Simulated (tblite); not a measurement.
## C3H15BN2Si3: frequency calculation

The run: frequency calculation of C3H15BN2Si3. Method and program: GFN2-xTB harmonic vibrations, gas phase (tblite 0.8.0).

It belongs to a series of runs on one base structure; here: H on B replaced by N(SiH3)2.

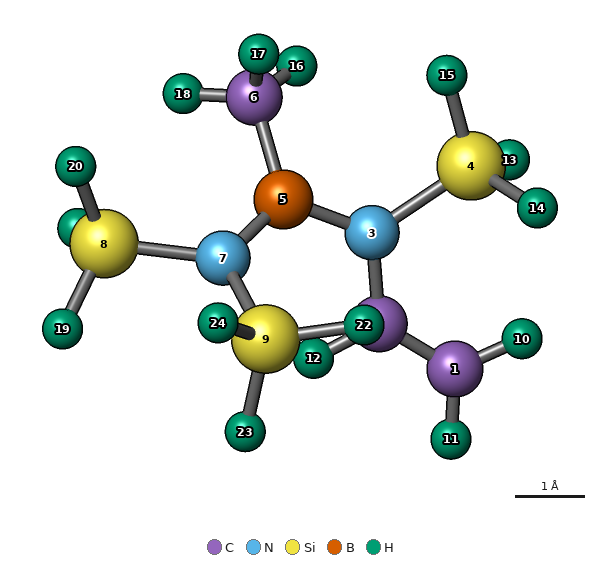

Figure 1. The structure (ball-and-stick view, seen at a tilt; atoms are numbered from 1 in the order of the input). Bond lengths as drawn: B–C 1.59 Å, B–N 1.43 to 1.45 Å, C–C 1.33 Å, C–H 1.08 to 1.09 Å, C–N 1.39 Å, H–Si 1.46 to 1.47 Å and N–Si 1.74 to 1.75 Å.

Input
```
{"job": {"kind": "ir", "xc": "GFN2-xTB", "basis": "xTB"}, "charge": 0, "multiplicity": 1}
C     -2.589872     1.318078    -1.264916
C     -1.378414     0.807879    -1.084517
N     -1.042403    -0.325212    -0.358553
Si    -2.315327    -1.239636     0.407345
B      0.359662    -0.632545    -0.189635
C      0.826228    -2.150817    -0.162005
N      1.316795     0.420864    -0.038096
Si     2.979746     0.212689    -0.534984
Si     0.909750     1.899780     0.806466
H     -3.473381     0.905229    -0.811778
H     -2.725683     2.180491    -1.892279
H     -0.532968     1.268131    -1.581383
H     -3.206277    -1.765469    -0.633137
H     -3.050213    -0.367839     1.333115
H     -1.703747    -2.319218     1.175961
H      0.068610    -2.833293    -0.539967
H      1.065217    -2.456722     0.855973
H      1.731034    -2.300772    -0.747834
H      3.564031     1.549044    -0.657471
H      3.717105    -0.575741     0.457961
H      2.991374    -0.446287    -1.843877
H     -0.392540     1.755551     1.449698
H      0.928468     3.022186    -0.136587
H      1.941070     2.093392     1.831522
```

The first line tells a small driver script what to run in tblite; the rest is the geometry in Å.

Hardware: 1 CPU thread, shared host.

Launch command:
```bash
OMP_NUM_THREADS=1 python <driver script> task.json out
```

The program's output
```
mode    cm-1     km/mol
  1      12.1      0.82
  2      40.0      0.25
  3      57.5      0.04
  4      86.5      0.89
  5     124.5      0.41
  6     137.2      0.65
  7     152.3      0.64
  8     169.9      0.99
  9     193.3      0.98
 10     218.7      0.76
 11     237.5      4.16
 12     244.5      2.06
 13     260.6      1.63
 14     317.7      2.08
 15     352.0      1.27
 16     464.2      2.43
 17     482.0      6.27
 18     525.3     10.06
 19     571.3     10.85
 20     572.7      5.17
 21     582.2     58.42
 22     590.9     44.87
 23     606.0    142.89
 24     618.1     55.40
 25     651.7      1.03
 26     686.1     29.41
 27     760.8     78.04
 28     768.7     45.35
 29     773.2    215.80
 30     788.4    504.26
 31     790.0    502.79
 32     799.0     88.41
 33     803.6    376.49
 34     809.3    160.91
 35     818.7    171.43
 36     829.3    246.83
 37     853.9    215.85
 38     897.2     91.56
 39     934.7     93.56
 40     969.6    134.83
 41     998.3     74.94
 42    1002.4     19.27
 43    1185.4     74.18
 44    1235.0    485.01
 45    1255.1    825.55
 46    1327.6     15.14
 47    1386.6     32.25
 48    1409.2     31.57
 49    1494.8      0.14
 50    1499.8      3.04
 51    1689.0    164.88
 52    2205.9    302.50
 53    2212.9      6.71
 54    2222.0    247.54
 55    2223.2    459.43
 56    2226.9    372.31
 57    2234.3    422.99
 58    2251.6    327.37
 59    2288.6    315.26
 60    2292.1    266.50
 61    3002.5     31.73
 62    3022.1     49.00
 63    3031.9     19.94
 64    3035.7     54.82
 65    3115.8     16.95
 66    3142.4     54.18
```

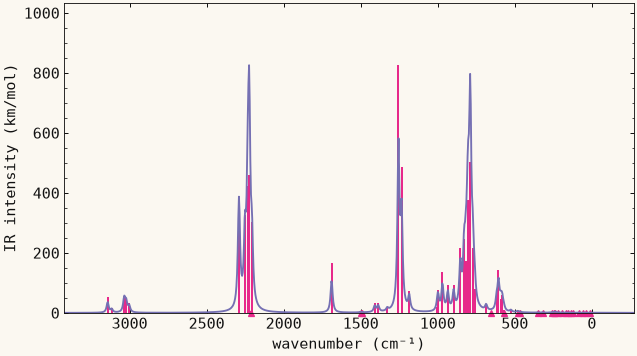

Figure 2. Harmonic infrared spectrum, unscaled: sticks (degenerate modes added up, dark ones marked on the axis) with a Lorentzian envelope of 16 cm⁻¹ full width, scaled to the tallest stick. 66 modes from 12 to 3142 cm⁻¹, none imaginary. The strongest line is at 1255 cm⁻¹ (826 km/mol).

Results in brief

| quantity | value |
| --- | --- |
| outcome | converged |
| total energy | −719.7102 eV |
| zero-point energy | 105.1340 kcal/mol |
| wall time | 2.7 s |
| peak memory | 0.19 GiB |

Hardware used: one thread of Arm Neoverse N1. The machine was shared with other jobs.
